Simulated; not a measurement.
# Electrostatic potential of C/Zr(0001)

A slab of C/Zr(0001) between vacuum on both sides (PBE, 6 × 6 k-points in the plane). The curve is the electrostatic potential energy of an electron, averaged over planes parallel to the surface; zero is the Fermi level.

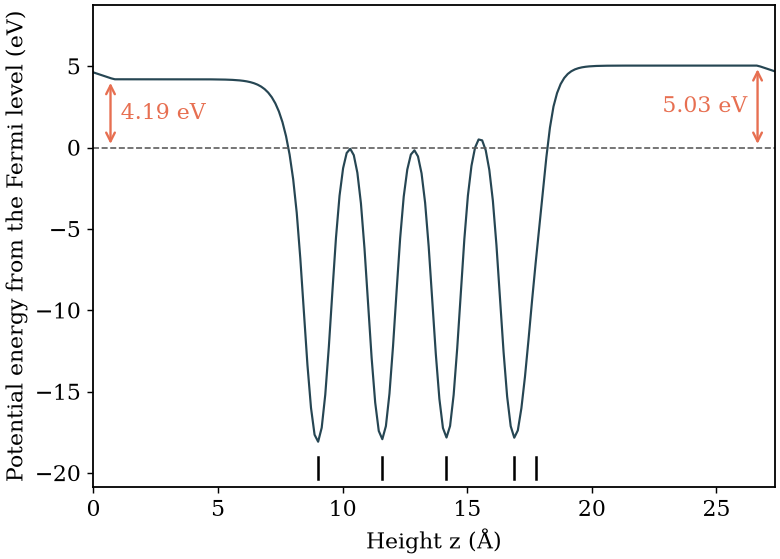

Away from the slab the potential is flat, and its height above the Fermi level is the work function: 5.03 eV on the upper face and 4.19 eV on the lower one. The difference of 0.84 eV is the step that the slab's dipole makes between its two sides. The kink at the cell's edge is the counter-step of the dipole correction. The ticks at the foot mark the five atomic layers, the adsorbate among them, 8.8 Å from the first to the last. There is one C atom to 18.1 Å² of surface. C sits on the upper face alone, in fcc hollows; whether it would rather sit elsewhere isn't told here. The lower face is bare. Near the atoms the curve depends on how their cores are smoothed; only its flat parts count here. With so few layers the work function can still change by about a tenth of an eV as the slab grows.

Unless a measurement is named, the values are calculated.

Measured cost: 4.9 min on 4 threads of Intel Xeon Platinum 8259CL at 2.50GHz (Skylake/Cascade Lake), shared host (relaxation of atoms and DOS, PBE, Zr8C, 18 atoms, k-mesh 6×6×1, cutoff 420 eV).
